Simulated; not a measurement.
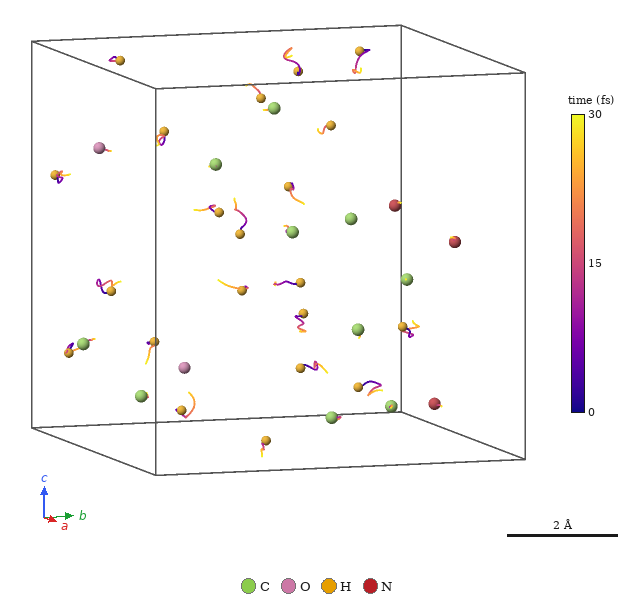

Molecular dynamics of a periodic cell with 2 CH3CH2OH + 3 CH3CN at 0.982 g/cm³, 30 fs long. It starts from the last geometry of an earlier run, with fresh velocities. Lines trace each atom's path, coloured by time; spheres stand at the starting positions. Seen slightly off an axis in the simulation cell.

The calculation used DFT r2SCAN-D3(BJ), scalar-relativistic, plane waves, PAW. Run with plane-wave cutoff 500 eV; k-point mesh 1 × 1 × 1; Fermi-Dirac smearing 0.02 eV; low-accuracy preset; Langevin thermostat (NVT); set temperature 700 K; time step 0.75 fs; friction 0.02 per fs.

### Describe the motion.

Root-mean-square distances from the starting positions over the second half, with the common drift of all atoms taken out: H 0.34 Å, N 0.17 Å, C 0.17 Å, O 0.14 Å. The heavy atoms stay within a fraction of a molecule's size of their starting places; so short a run doesn't tell a liquid from a solid. The mean temperature in the second half is 556 K (standard deviation 47 K). The potential energy still changes at the end, so equilibrium isn't shown. The potential energy in the second half lies on average 14.1 meV per atom above the first frame.

Limits of the set-up: the program's low-accuracy preset was used; the periodic images lie only 7.1 Å apart, so the values are limited by the cell's size.

Cost: 7.9 min on 1 thread of Intel(R) Xeon(R) Platinum 8488C (Sapphire Rapids) (shared host), peak memory 0.78 GiB.
